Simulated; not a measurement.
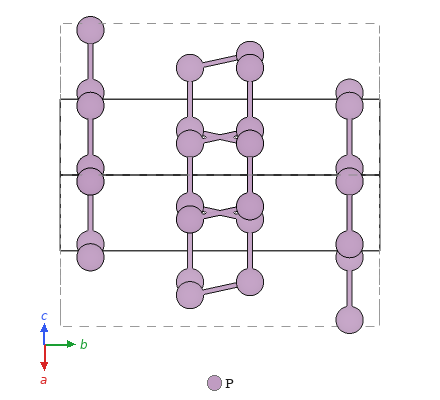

The structure, seen along [101]; the drawing may span several cells.

Given this structure, the geometry relaxed with the program, DFT PBE, scalar-relativistic, plane waves, PAW, written in its standard cell:

```cif
data_structure
_symmetry_space_group_name_H-M 'Cmce'
_symmetry_Int_Tables_number 64
_cell_length_a 3.3091
_cell_length_b 11.2893
_cell_length_c 4.5645
_cell_angle_alpha 90.000
_cell_angle_beta 90.000
_cell_angle_gamma 90.000
_cell_volume 170.52
loop_
_atom_site_label
_atom_site_type_symbol
_atom_site_symmetry_multiplicity
_atom_site_Wyckoff_symbol
_atom_site_fract_x
_atom_site_fract_y
_atom_site_fract_z
_atom_site_occupancy
P1 P 8 f 0.00000 0.59401 0.58657 1
```

Predict the [101] zone-axis pattern (200 kV, kinematic, B = 0.5 Å²).

Answer. The spots form a centred rectangular net whose two shortest vectors correspond to d = 5.64 Å and 2.61 Å, 76.6° apart. They are 0 2 0 and 1 1 -1. The pattern has symmetry 2mm. The lattice centring (C) removes all reflections that break h + k = 2n; reflections such as 0 8 0 are allowed by the space group alone, but for these atoms absent or too weak to see.

Strongest reflections with d > 1.02 Å, one of each family (|F|² from tabulated Gaussian fits of the electron scattering factors, times a small damping for the curvature of the Ewald sphere):

```csv
hkl,d (Å),I (strongest = 100)
0 4 0,2.822,100
1 1 -1,2.607,86
0 6 0,1.882,66
0 2 0,5.645,64
1 5 -1,1.726,43
0 10 0,1.129,13
```

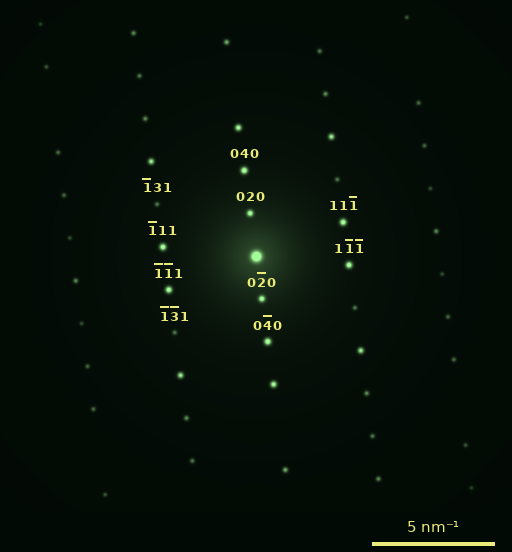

Calculated pattern, seen from the source side with [101] pointing towards the source.

A run of the PBE cell relaxation behind this (4 atoms in its input) took 4.2 min (wall time) on 2 threads (processor not recorded). The program was a development build.
